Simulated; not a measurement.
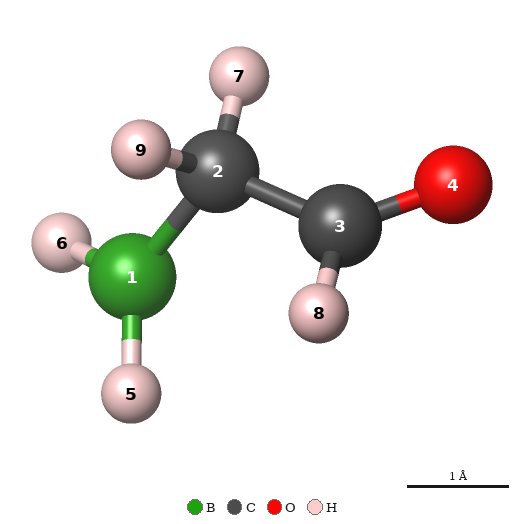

Atoms carry their numbers in the input. The computed structure is the end point of a PBE-D4/def2-SVP optimisation. No frequency run is at hand to confirm it as a minimum.

Q: Describe the coordination of atom 2.

A: C2 has 4 neighbours (B1 at 1.56, C3 at 1.51, H7 at 1.11, H9 at 1.13 Å); the arrangement is tetrahedral.

Q: How are the neighbours of atom 3 arranged?

A: C3 has 3 neighbours (C2 at 1.51, O4 at 1.21, H8 at 1.13 Å); the arrangement is trigonal planar.

Q: How are the neighbours of atom 1 arranged?

A: B1 has 3 neighbours (C2 at 1.56, H5 at 1.22, H6 at 1.22 Å); the arrangement is trigonal planar.

Q: What is the dihedral angle B1–C2–C3–O4?

A: 124° in size, that is anticlinal.

Run time: a run of the calculation behind this (9 atoms in its input) took 42 s (wall time) on 2 threads of Intel Xeon Platinum 8259CL. The host was shared with other jobs. The program was a development build.
